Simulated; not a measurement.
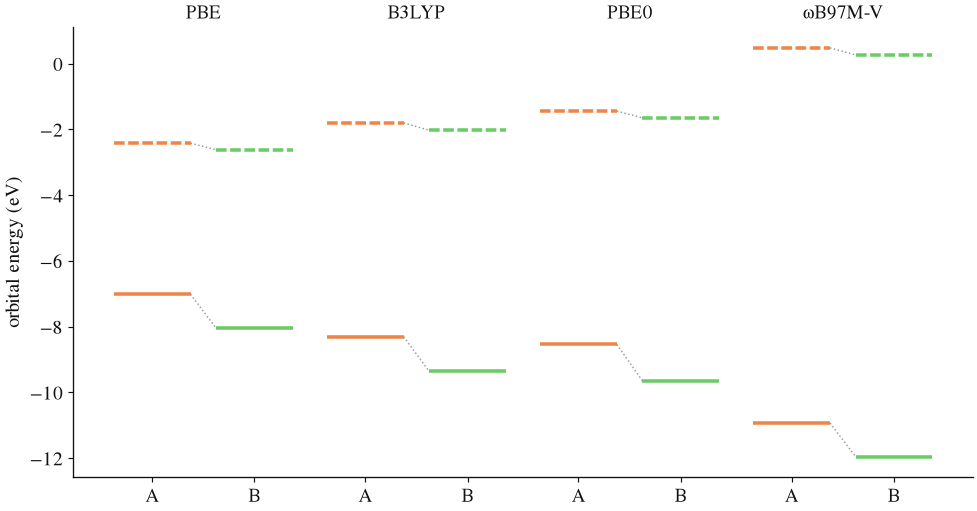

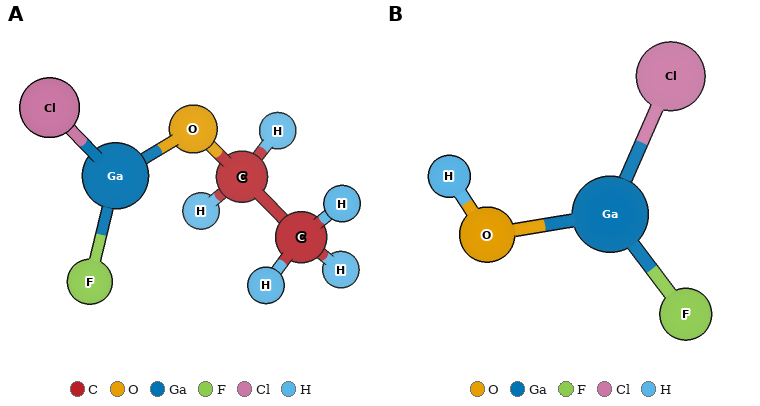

One change: A, C₂H₅ClFGaO (SMILES CC[O][Ga]([F])[Cl]), becomes B, GaHOClF (SMILES [OH][Ga]([F])[Cl]). C₂H₅ on O is replaced by H. HOMO (solid) and LUMO (dashed) computed in def2-TZVPP at PBE0-D4/def2-TZVP geometries, both minima by their frequencies, gas phase. Empty levels above zero depend strongly on the basis.

Q: What does the change do to HOMO and LUMO?

A: PBE: the HOMO falls by 1.03 eV, the LUMO falls by 0.20 eV, and the separation goes from 4.60 to 5.43 eV. B3LYP: the HOMO falls by 1.05 eV, the LUMO falls by 0.23 eV, and the separation goes from 6.51 to 7.34 eV. PBE0: the HOMO falls by 1.11 eV, the LUMO falls by 0.20 eV, and the separation goes from 7.10 to 8.01 eV. ωB97M-V: the HOMO falls by 1.02 eV, the LUMO falls by 0.21 eV, and the separation goes from 11.41 to 12.22 eV.

Q: Do the functionals agree on the effect?

A: They agree on the direction for both levels; the HOMO shift lies between −1.11 and −1.02 eV and the LUMO shift between −0.23 and −0.20 eV, while the separations themselves differ by up to 6.8 eV between functionals.

Caveats: one conformer of each flexible molecule.
